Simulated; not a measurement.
## Run report: CmP2, geometry relaxation (part 2 of 2)

Continued. System: CmP2 (3 atoms in the cell). Method: DFT PBEsol, scalar-relativistic, plane waves, PAW, spin-polarised; cutoff 420 eV, 6×6×4 k-mesh, Gaussian smearing of 0.05 eV, collinear spins. The structure was built on a prototype by a generator; it need not be a known phase.

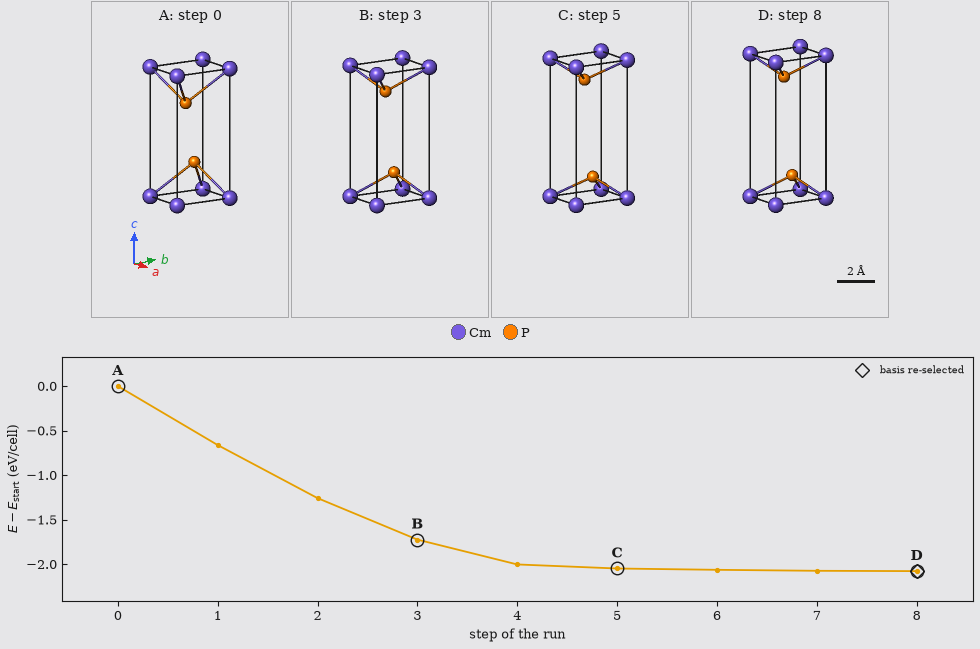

*Frames of the relaxation (ball-and-stick view of the cell of the calculation, seen slightly off an axis) above the curves, on which the letters mark them (the first geometry is step 0 here and step 1 in the log).*

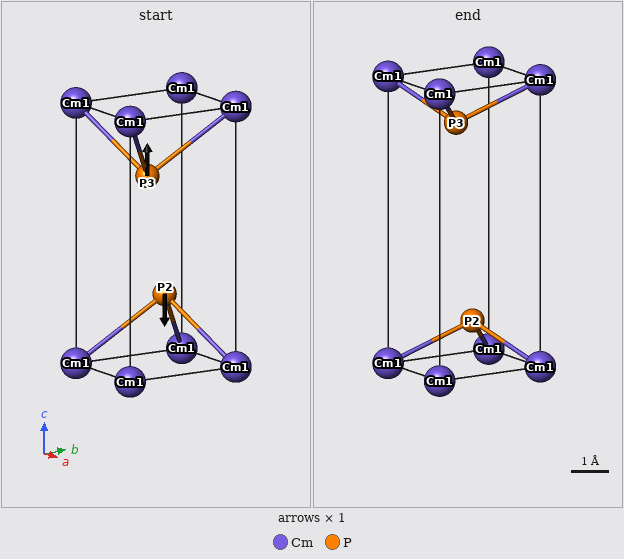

*Before (left) and after (right) the relaxation, at one scale (ball-and-stick view of the cell of the calculation, seen slightly off an axis). The black arrows give the displacements (without the part carried along by the change of the cell), at true length.*

The energy falls by 2.074 eV per cell of the calculation in 7 geometry steps. The largest force component goes from 1.7 to 0.0072 eV/Å. The pressure goes from −8.78 to −0.23 GPa. The largest moves relative to the cell, 0.91 Å, are those of P2 and P3. Cm stays in place. The drawn cell changes at constant volume: a = b 4.428 → 4.219 Å (−4.7 %), c 7.144 → 7.870 Å (+10.2 %). Among the contacts that change: Cm1–P2 3.127 → 2.662 Å. Among the angles that change: P2–Cm1–P2 90.2° → 104.8°, Cm1–P3–Cm1 90.2° → 104.8°, P2–Cm1–P3 89.8° → 75.2°. The space group stays P-3m1 (No. 164). A last SCF at the same geometry on a re-selected plane-wave basis shifts the energy by −3.5 meV per cell of the calculation. (Atoms are counted from 1 in the order of the input.)

```
basis re-selected at this cell: Δ(F+E_penalty+E_count) = -3.530e-3 eV, ΔP = +0.055 GPa vs the last step (what re-selecting the basis moved, of the pressure what is left beyond the Pulay correction that the steps carried, after the strain that the cell walked since its last selection, with what the two solves' SCF thresholds leave and, on support functions, any second-order correction that the steps lacked; it is no measure of the basis error at this ecutwfc). The dense FFT grid was sized anew with the basis: this SCF ran on 30×30×54 points, the steps before it on 30×30×48, so part of this shift can come from that change (see relax.cell in the input reference). This SCF's stress stands 2.14e-1 GPa from its target on what of the cell is left free (relax.cell.stress_tol is 4.00e-1 GPa) and its largest allowed force component is 7.21e-3 eV/Å (relax.f_tol is 4.00e-2 eV/Å): within both
SCF converged after 6 iterations
Magnetization: 5.4947 μB (16.7474 up, 11.2526 down)
Absolute magnetization: 6.9474 μB (∫|ρ↑−ρ↓|, with the PAW one-centre terms)
Spin contamination: 0.6447 ħ² per cell (⟨S²⟩ above its minimum at these occupations)
Per-site moments (μB) at R_I (Å): [(5.951211265614823, 1.098253518322051), (-0.26349709165033325, 1.098253518322051), (-0.26349709165033264, 1.098253518322051)]
Free energy (F): -17473.408761 eV
Harris-Foulkes:  -17473.408761 eV  (|F-HF|=1.19e-9)
Internal energy: -17473.406629 eV  (E = F + TS)
E sigma→0 (E₀):  -17473.407695 eV
Entropy (-TS):   -0.002131 eV (-0.710 meV/atom)
Fermi energy:    2.962574 eV
--- Per-component energies (eV) ---
  E_band       = -192.330553
  E_kinetic    = 501.647108
  E_local      = -4449.775354  (includes V_loc(G=0)·N_el)
  E_nonlocal   = 843.774755
  E_hartree    = 1856.207051
  E_xc         = -297.282550
  E_vxc        = -313.629439  (∫ρ·V_xc dr)
  E_paw        = -14809.468896  (= ΣΔE_a)
  E_vpaw       = -486.761505  (= ΣTr[D̂ρ^β])
  E_aug_tail   = 0.000008  (compensation charges beyond the density's cutoff)
  E_ewald      = -1118.852582
  E_core_change = 0.343831  (= ΣΔE_core)
  E_smearing   = -0.002131  (= −TS)
  E_closure    = -0.000000  (closes the sum)
  Σ components = -17473.408761   (vs F -17473.408761, Δ=0.00e0)
--- Forces (eV/Å), atoms counted from 1 ---
  atom   1  Cm     0.00000000     0.00000000     0.00000000
  atom   2  P      0.00000000     0.00000000     0.00720999
  atom   3  P     -0.00000000    -0.00000000    -0.00720999
  max |Σ_I F_I| component: 9.25e-18 eV/Å
--- Stress (GPa, compression-positive) ---
       -0.335244       0.000000      -0.000000
       -0.000000      -0.335244      -0.000000
       -0.000000      -0.000000      -0.013982
  P = ⅓ Tr σ = -0.2282 GPa (-2.282 kbar)
--- Band table (eV; the first three rows and the last of 48) ---
  k-point 0 ↑: bands = ["-47.5361", "-17.6175", "-17.5685", "-17.5685", "-7.2873", "-4.7093", "0.3934", "0.3934", "0.8766", "0.8836", "0.8836", "0.9881", "1.2965", "1.2965", "1.3126", "1.3368", "4.4154", "5.1187", "5.1187", "5.8519", "5.8519", "7.1765"]
  k-point 1 ↑: bands = ["-47.5361", "-17.6175", "-17.5684", "-17.5684", "-7.2862", "-4.7131", "0.3936", "0.3936", "0.8638", "0.8835", "0.8835", "1.0362", "1.2965", "1.2965", "1.3090", "1.3369", "4.3172", "5.1175", "5.1175", "5.8504", "5.8504", "7.2080"]
  k-point 2 ↑: bands = ["-47.5361", "-17.6175", "-17.5684", "-17.5684", "-7.2851", "-4.7169", "0.3937", "0.3937", "0.8561", "0.8834", "0.8834", "1.0817", "1.2965", "1.2965", "1.3040", "1.3369", "4.2223", "5.1162", "5.1162", "5.8489", "5.8489", "7.2343"]
  k-point 23 ↓: bands = ["-44.2115", "-15.6122", "-15.6122", "-15.1879", "-5.5153", "-5.5153", "0.1134", "1.0521", "1.0521", "2.8119", "2.8119", "2.9486", "4.5697", "4.5697", "4.6159", "4.8589", "5.0256", "5.0256", "5.1240", "6.6983", "8.5802", "8.5802"]
--- Relaxed structure (8 steps of the walk, 8 accepted, 1 SCFs on fresh bases) ---
  F+E_penalty+E_count = -17473.40876057 eV   max|allowed force component| = 7.210e-3 eV/Å   (the final SCF, on the basis selected at the relaxed cell)
  cell:  # Å, volume = 121.3338 Å³
    - [4.219238727429443, -1.0264469324586544e-10, -1.9784999274614658e-28]
    - [-2.109619363625828, 3.653967922636347, -1.9787408263466714e-28]
    - [-3.191731015192205e-28, -5.528689021703112e-28, 7.870146685477546]
  atoms:
    - { symbol: Cm, position: [-7.502599804548121e-35, -9.206566524328889e-35, -1.295045853035484e-18] }
    - { symbol: P, position: [0.3333333333333332, 0.6666666666666664, 0.13652895280754543] }
    - { symbol: P, position: [0.6666666666666665, 0.3333333333333332, 0.8634710471924546] }
--- Löwdin populations: 3 sites ---
  site symbol       q [e]    m [muB]
     0     Cm     18.2808     6.3459
     1      P      4.8121    -0.4284
     2      P      4.8121    -0.4284
  spilling = 0.003397 (of n_electrons = 28.000000)
```

Trajectory as extended XYZ (Å, eV, eV/Å), 9 frames, from step=1 to step=9
```
3
Lattice="4.4285 0.0000 0.0000 -2.2142 3.8352 0.0000 0.0000 0.0000 7.1440" Properties=species:S:1:pos:R:3:forces:R:3 step=1 energy=-17471.33158 pressure_GPa=-8.78
Cm    0.0000    0.0000    0.0000    0.0000   0.0000   0.0000
P     0.0000    2.5568    1.8003    0.0000   0.0000  -1.6911
P     2.2142    1.2784    5.3437    0.0000   0.0000   1.6911
3
Lattice="4.4333 0.0000 0.0000 -2.2166 3.8393 0.0000 0.0000 0.0000 7.1286" Properties=species:S:1:pos:R:3:forces:R:3 step=2 energy=-17471.99339 pressure_GPa=-7.76
Cm    0.0000    0.0000    0.0000    0.0000   0.0000   0.0000
P     0.0000    2.5595    1.6018    0.0000   0.0000  -1.6163
P     2.2166    1.2798    5.5268    0.0000   0.0000   1.6163
3
Lattice="4.4270 0.0000 0.0000 -2.2135 3.8339 0.0000 0.0000 0.0000 7.1488" Properties=species:S:1:pos:R:3:forces:R:3 step=3 energy=-17472.58908 pressure_GPa=-6.77
Cm    0.0000    0.0000    0.0000    0.0000   0.0000   0.0000
P     0.0000    2.5559    1.4095    0.0000   0.0000  -1.3725
P     2.2135    1.2780    5.7393    0.0000   0.0000   1.3725
3
Lattice="4.4047 0.0000 0.0000 -2.2023 3.8146 0.0000 0.0000 0.0000 7.2215" Properties=species:S:1:pos:R:3:forces:R:3 step=4 energy=-17473.05505 pressure_GPa=-4.86
Cm    0.0000    0.0000    0.0000    0.0000   0.0000   0.0000
P     0.0000    2.5430    1.2277    0.0000   0.0000  -0.8992
P     2.2023    1.2715    5.9938    0.0000   0.0000   0.8992
3
Lattice="4.3563 0.0000 0.0000 -2.1781 3.7726 0.0000 0.0000 0.0000 7.3828" Properties=species:S:1:pos:R:3:forces:R:3 step=5 energy=-17473.33383 pressure_GPa=-2.28
Cm    0.0000    0.0000    0.0000    0.0000   0.0000   0.0000
P     0.0000    2.5151    1.0505    0.0000   0.0000  -0.2291
P     2.1781    1.2575    6.3323    0.0000   0.0000   0.2291
3
Lattice="4.2888 0.0000 0.0000 -2.1444 3.7142 0.0000 0.0000 0.0000 7.6170" Properties=species:S:1:pos:R:3:forces:R:3 step=6 energy=-17473.37938 pressure_GPa=-0.29
Cm    0.0000    0.0000    0.0000    0.0000   0.0000   0.0000
P     0.0000    2.4761    0.9841    0.0000   0.0000   0.1890
P     2.1444    1.2381    6.6329    0.0000   0.0000  -0.1890
3
Lattice="4.2683 0.0000 0.0000 -2.1341 3.6964 0.0000 0.0000 0.0000 7.6903" Properties=species:S:1:pos:R:3:forces:R:3 step=7 energy=-17473.39415 pressure_GPa=-0.42
Cm    0.0000    0.0000    0.0000    0.0000   0.0000   0.0000
P     0.0000    2.4643    1.0222    0.0000   0.0000   0.0893
P     2.1341    1.2321    6.6681    0.0000   0.0000  -0.0893
3
Lattice="4.2192 0.0000 0.0000 -2.1096 3.6540 0.0000 0.0000 0.0000 7.8701" Properties=species:S:1:pos:R:3:forces:R:3 step=8 energy=-17473.40523 pressure_GPa=-0.28
Cm    0.0000    0.0000    0.0000    0.0000   0.0000   0.0000
P     0.0000    2.4360    1.0745    0.0000   0.0000   0.0074
P     2.1096    1.2180    6.7956    0.0000   0.0000  -0.0074
3
Lattice="4.2192 0.0000 0.0000 -2.1096 3.6540 0.0000 0.0000 0.0000 7.8701" Properties=species:S:1:pos:R:3:forces:R:3 step=9 energy=-17473.40876 pressure_GPa=-0.23
Cm    0.0000    0.0000    0.0000    0.0000   0.0000   0.0000
P     0.0000    2.4360    1.0745    0.0000   0.0000   0.0072
P     2.1096    1.2180    6.7956    0.0000   0.0000  -0.0072
```

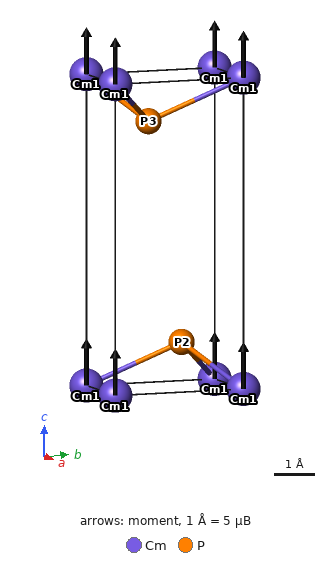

*Magnetic moments of the sites as black arrows (ball-and-stick view of the cell of the calculation, seen at an oblique angle; atoms are numbered from 1 in the order of the input); small moments hardly show. The run is collinear, so the axis drawn is arbitrary.*

Site moments: Cm1 (5.95 μB); P2, P3 (−0.26 μB). They are counted near the atoms and needn't add up to the moment of the cell.

The run was set up as follows.

The input
```yaml
crystal:
  lattice:
    - [4.428468839, -1.0e-10, 0.0]
    - [-2.2142344194, 3.8351665144, 0.0]
    - [0.0, 0.0, 7.1440393534]
  atoms:
    - { symbol: Cm, position: [0.0, 0.0, 0.0], spin: 7.2 }
    - { symbol: P, position: [0.3333333333, 0.6666666667, 0.252] }
    - { symbol: P, position: [0.6666666667, 0.3333333333, 0.748] }
basis:
  ecutwfc: 420
  ecutrho_ratio: 4
kpoints:
  mp_grid: { grid: [6, 6, 4] }
hamiltonian:
  xc: pbesol
scf:
  occupations: { method: gaussian, width: 0.05 }
  lower_state_search: "off"
output:
  forces: true
  stress: true
  eigenvalues: true
  populations: true
magnetization:
  spin_polarized: true
relax:
  f_tol: 0.04
  max_steps: 40
  cell: { stress_tol: 0.4, fix: [volume] }
checkpoint:
  read: start.run
  write: ck
  compress: false
  write_wavefunctions: false
  write_every: 100000
```

Run as:
```bash
dft run input.yaml --threads 4 --pin off --max-ram 4096MiB --backend cpu --events-out ev --progress --plain --runs-dir out
```

Key numbers

| quantity | value |
| --- | --- |
| outcome | converged |
| space group (tolerance 0.01 Å) | P-3m1 (164) |
| electrons treated | 28 |
| free energy | −17473.4088 eV |
| Fermi energy | 2.963 eV |
| gap on the k-point mesh | none (metallic) |
| net moment of the cell | 5.49 μB |
| integrated absolute moment | 6.95 μB |
| pressure | −0.23 GPa |
| final volume | 121.33 Å³ |
| largest force (length of the vector) at the end | 0.007 eV/Å |
| final cell | a = 4.219 Å, b = 4.219 Å, c = 7.870 Å, α = 90.00°, β = 90.00°, γ = 120.00° |
| hardware | 4 threads of an Arm (aarch64) CPU, shared host |
| wall time | 43 s (CPU time 2.7 min) |
| peak memory | 0.63 GiB |

Notes

The electronic state found may not be the lowest one. Spin–orbit coupling is left out, which matters for Cm.
